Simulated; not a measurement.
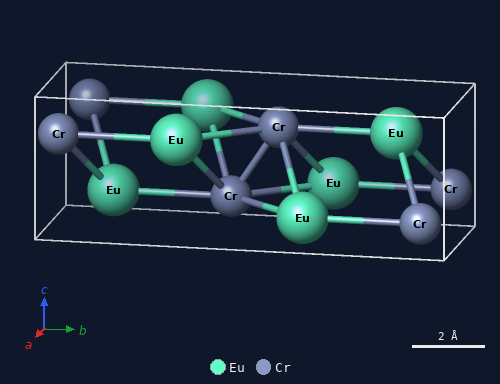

The figure gives a ball-and-stick picture of the atoms, viewed slightly off an axis. The edges of the conventional unit cell are marked. Cell: a = 4.11 Å, b = 11.69 Å, c = 4.11 Å, α = 90.00°, β = 90.00°, γ = 90.00°.

Origin: a generated cell, made by putting these elements into a known structure type (the compound may or may not exist in this form); unrelaxed. An electronic-structure calculation with the program was run on it.

What is this?

It has the composition EuCr. Space group Cmcm (No. 63), lattice base-centred orthorhombic. With Z = 4, the cell contains 4 Eu, 4 Cr. Around each Eu lie seven Cr at about 3.1 to 3.4 Å. About every Cr there are seven Eu and two Cr (about 3.1 to 3.4 Å to Eu, 2.5 Å to Cr). The bonds build a three-dimensional framework.

The numbers come from an electronic-structure code, DFT, PAW plane waves, r2SCAN, using a basis cut at 500 eV, k-points about 0.37 Å⁻¹ apart, cold smearing of 0.093 eV, collinear spins.

Which atoms carry magnetic moments in this run, and how do they order?

The state reached is antiferromagnetic. Sizes: Eu 6.8 μB and Cr 3.4 μB; net moment 0.0 μB in the run's cell of 8 atoms.

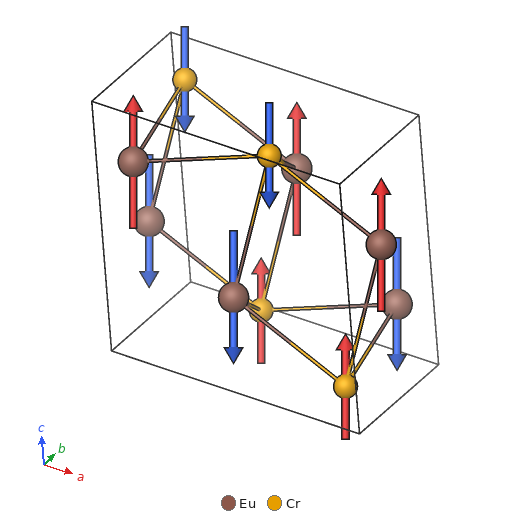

Site moments above 0.25 μB as arrows, small induced ones on non-metal atoms left out (red along the largest or up, blue against, purple across). The run's cell of 8 atoms is drawn in a reduced setting, so axes and origin can differ from the first picture.

Is it conducting or gapped at this level?

A metal: bands cross the Fermi level.

State the Bader charges by element.

Eu +0.82 e; Cr -0.82 e.

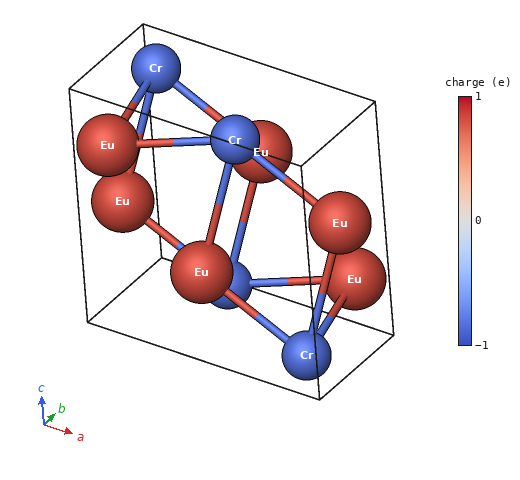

The atoms coloured by those charges. The run's cell of 8 atoms is drawn in a reduced setting, so axes and origin can differ from the first picture.

Are forces and stress small enough to call this relaxed?

No. The largest force is 0.09 eV/Å, on Eu. The pressure is 6.5 GPa, so the cell would expand. The stress isn't hydrostatic: its largest component is 8.7 GPa.

Time and hardware: the run behind this (8 atoms in its input) needed 8.1 min of wall time on one thread (processor not recorded). The program was a development build.
